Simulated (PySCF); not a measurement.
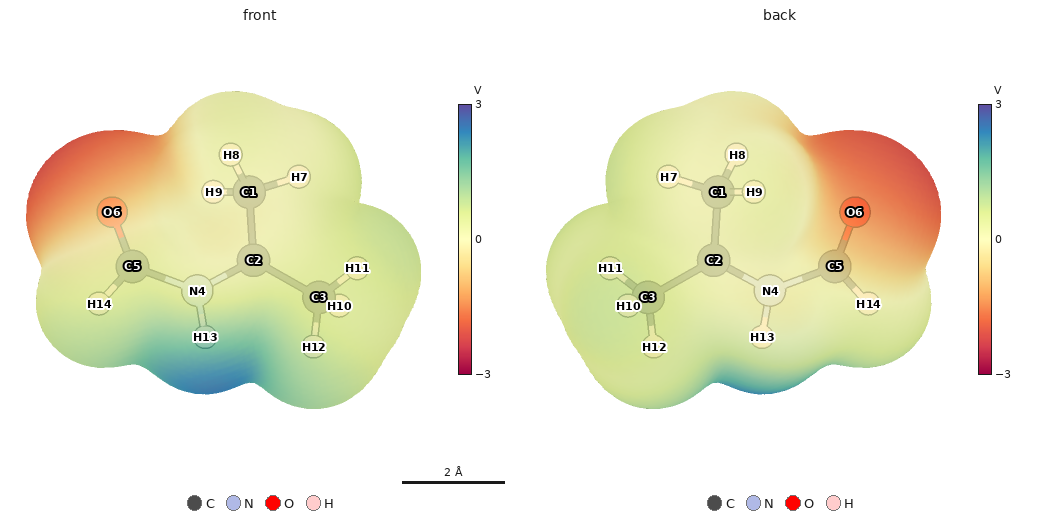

*C$_{4}$H$_{8}$NO (doublet). The electrostatic potential painted on the density surface at 0.002 e/bohr³, seen from the front and from behind; the colour scale runs from red (negative) to blue (positive).*

Geometry: GFN2-xTB.

The calculation used UKS B3LYP, pcH-1 on C H N O, non-relativistic, mean-field spin-orbit, GIAO in PySCF 2.14.0, density-fitted response routines.

```csv
atom,x (Å),y (Å),z (Å)
C,-0.7245,1.1903,0.4595
C,-0.2926,-0.1536,0.0051
C,-1.2738,-1.2611,-0.1314
N,1.0180,-0.4046,-0.2942
C,2.0846,0.4458,-0.2431
O,2.0665,1.6166,0.0860
H,-1.7954,1.1940,0.6450
H,-0.4854,1.9522,-0.2844
H,-0.2008,1.4837,1.3711
H,-1.7666,-1.4638,0.8230
H,-2.0604,-0.9987,-0.8437
H,-0.7972,-2.1785,-0.4715
H,1.2167,-1.3505,-0.5949
H,3.0103,-0.0723,-0.5487
```

> Which sites attract a positive test charge, and which a negative one?

A positive charge is drawn to the negative regions and a negative charge to the positive ones. The most negative region (about −2.1 V, or −48 kcal/mol for a unit charge) lies over O6, the most positive (about +2.5 V, or +58 kcal/mol for a unit charge) over H13. O6 is a likely acceptor of a hydrogen bond.

Run time: the PySCF run behind this (14 atoms in its input) took 39 s of wall time on one thread of Arm Neoverse V2, with a peak memory of 0.89 GiB. The host was shared with other jobs.
